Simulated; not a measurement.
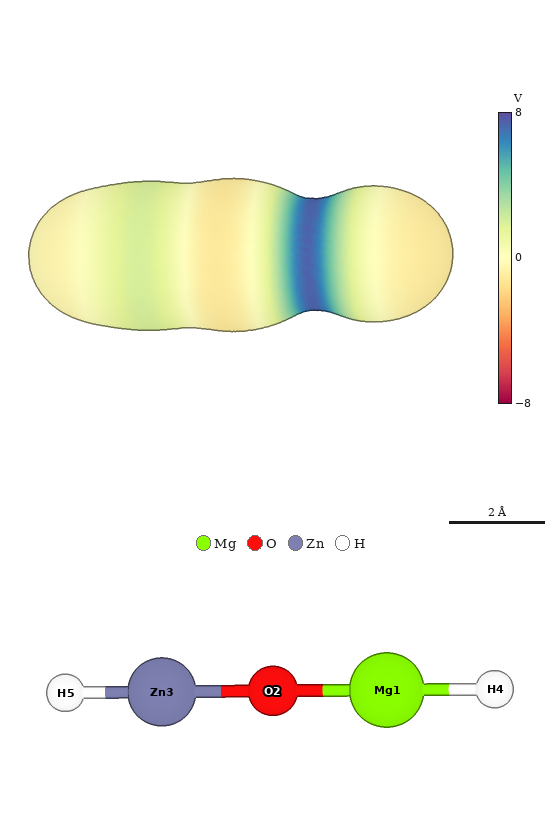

The picture shows: H2MgOZn (SMILES [MgH][O][ZnH]). The electrostatic potential painted on the density surface at 0.004 e/bohr³, seen at a tilt; red is negative and blue positive. The bare structure is drawn below in the same view.

Geometry: PBE0-D4/def2-TZVP.

Theory: RKS PBE0-D4/def2-TZVPP.

| atom | x (Å) | y (Å) | z (Å) |
| --- | --- | --- | --- |
| Mg | -1.5935 | -0.6645 | 0.1770 |
| O | 0.0491 | 0.0190 | -0.0040 |
| Zn | 1.6521 | 0.6885 | -0.1830 |
| H | -3.1503 | -1.3123 | 0.3484 |
| H | 3.0426 | 1.2694 | -0.3384 |

Question: Which sites attract a positive test charge, and which a negative one?

Answer: A positive charge is drawn to the negative regions and a negative charge to the positive ones. The most negative region (about −1.1 V, or −25 kcal/mol for a unit charge) lies over O2, the most positive (about +7.4 V, or +171 kcal/mol for a unit charge) over Mg1. O2 is a likely acceptor of a hydrogen bond.

Time and hardware: the PBE0-D4/def2-TZVPP run behind this (5 atoms in its input) took 2.5 s of wall time on 2 threads of Arm Neoverse V2. Launch command: `dft run in.yaml --threads 2 --pin off --events-out ev --progress --plain --max-ram 4352MiB`. The host was shared with other jobs. The program was a development build.
